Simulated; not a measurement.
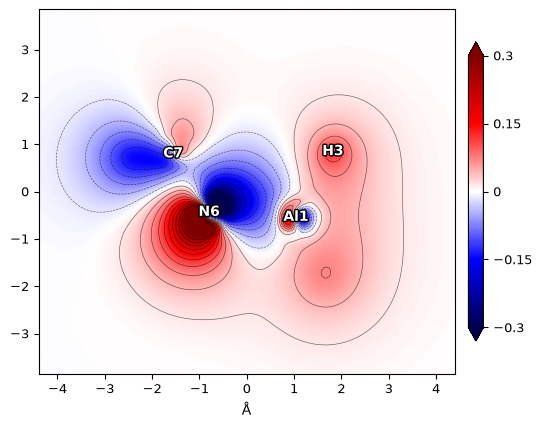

The picture shows: CH₈AlNO. The HOMO on the plane of atoms H3, Al1 and N6 (values in Å⁻³ᐟ²; the overall sign is arbitrary).

The product side of a reaction path; geometry: PBE0-D4/def2-TZVP.

These are results of an electronic-structure code, RKS PBE0-D4/def2-TZVPP, not measurements.

```xyz
12

Al   -1.2074   -0.5484    0.1968
O     0.0924   -1.5048    1.4001
H    -1.4428   -1.5276   -1.0310
H    -2.3544   -0.1627    1.2393
H     0.6653   -0.7057    1.2659
N     0.1115    0.7153   -0.0101
C     0.9070    0.8985   -1.2124
H    -0.1466   -1.5641    2.3311
H    -0.0149    1.5965    0.4697
H     0.4749    1.6252   -1.9123
H     0.9862   -0.0501   -1.7500
H     1.9285    1.2278   -0.9872
```

Describe this orbital and give its energy.

Its weight (Hirshfeld) is mainly on N6 (about 55 %), C7 (about 10 %) and Al1 (about 10 %). Its energy is −6.56 eV.

Timing: the PBE0-D4/def2-TZVPP run behind this (12 atoms in its input) took 4.6 s on 4 threads of Intel Xeon at 2.5 GHz. The host was shared, so the time is rough. The program was a development build.
